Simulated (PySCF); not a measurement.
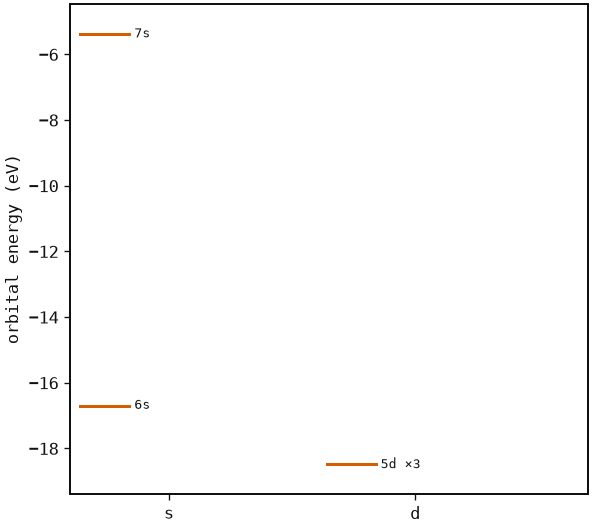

Fig. 1: Orbital energies of the mean field, from the top down to −18.5 eV, by angular momentum, α spin at the left of each column and β at the right; ×n counts the orbitals under one label. Empty levels that the record names by l alone aren't drawn. The highest filled orbital is 7s α at −5.38 eV, the lowest empty one d α at −17.9 eV.

Run report: W⁺, atomic calculation

W⁺, configuration 1s2 2s2 2p6 3s2 3p6 3d10 4s2 4p6 4d10 4f14 5s2 5p6 5d3 6s1 7s1, multiplicity 6. Computed at this level: unrestricted PBEsol, aug-cc-pwCVTZ-PP with ECP60, scalar-relativistic core potential (PySCF).

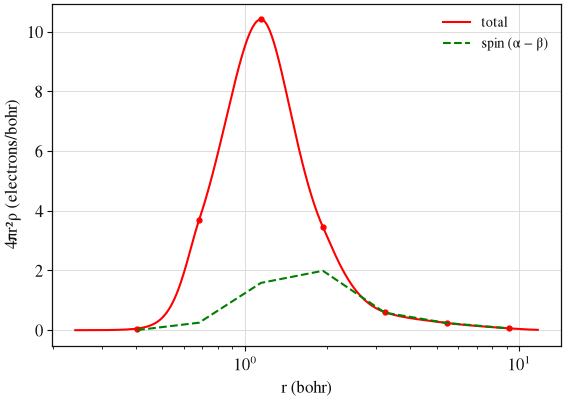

Fig. 2: Spherically averaged radial density 4πr²ρ of the mean field (valence electrons alone, under a core potential) and its spin part; markers are the stored points, which are sparse, and the line is a monotone interpolation between them. The largest stored value is 10.4 electrons/bohr at r = 1.1 bohr. Root-mean-square radii of the shells: 5s 1.14, 5p 1.33, 5d 1.99, 6s 2.90, 7s 6.71 bohr.

Input and output of the run follow.

Input file:
```python
from pyscf import gto, scf, dft, mp, cc
mol = gto.M(atom="W 0 0 0", charge=1, spin=5, symmetry="D2h",
            basis="aug-cc-pwCVTZ-PP",
            ecp="aug-cc-pwCVTZ-PP")
mf = dft.UKS(mol, xc="PBEsol")
mf.irrep_nelec = {'Ag': (3, 1), 'B1g': (1, 0), 'B2g': (1, 0), 'B3g': (1, 0), 'B1u': (1, 1), 'B2u': (1, 1), 'B3u': (1, 1)}
mf.kernel()
```

The script is an equivalent of what the driver set up; the driver started from orbitals of its own, so the log can be shorter than this script's would be, and it computed the properties (radii, ⟨L²⟩, response) afterwards. It held the occupations shell by shell, which the script's counts by irreducible representation don't always enforce.

Output (extracts):
```
damping factor = 0
level_shift factor = 0
DIIS = <class 'pyscf.scf.diis.CDIIS'>
diis_start_cycle = 1
diis_space = 10
diis_damp = 0
SCF conv_tol = 1e-09
SCF conv_tol_grad = None
number electrons alpha = 9  beta = 4
XC functionals = PBEsol
    J. P. Perdew, A. Ruzsinszky, G. I. Csonka, O. A. Vydrov, G. E. Scuseria, L. A. Constantin, X. Zhou, and K. Burke.,  Phys. Rev. Lett. 100, 136406 (2008)
    J. P. Perdew, A. Ruzsinszky, G. I. Csonka, O. A. Vydrov, G. E. Scuseria, L. A. Constantin, X. Zhou, and K. Burke.,  Phys. Rev. Lett. 100, 136406 (2008)
cycle= 1 E= -66.5199639609315  delta_E= -0.00572  |g|= 0.0059  |ddm|= 0.807
cycle= 2 E= -66.5199867504191  delta_E= -2.28e-05  |g|= 0.00202  |ddm|= 0.102
cycle= 3 E= -66.5199881838488  delta_E= -1.43e-06  |g|= 0.000505  |ddm|= 0.0098
cycle= 4 E= -66.519988288003  delta_E= -1.04e-07  |g|= 9.05e-06  |ddm|= 0.00311
cycle= 5 E= -66.5199882880952  delta_E= -9.22e-11  |g|= 8.14e-07  |ddm|= 0.000162
converged SCF energy = -66.5199882880952  <S^2> = 8.7507845  2S+1 = 6.0002615
```

Key numbers:

- outcome: converged
- total energy (valence electrons, under a core potential): −66.519988 hartree
- ⟨S²⟩: 8.751
- ⟨L²⟩: 12.01
- SCF iterations: 5
- hardware: 1 CPU thread, shared host
- CPU time: 1.6 s (integrals apart)

Notes:

The driver held the occupations shell by shell, and empty d and p levels lie below the filled 7s. The script shown fixes the counts by irreducible representation only, so by itself it can fall to another configuration. This is not the ground configuration of the species.
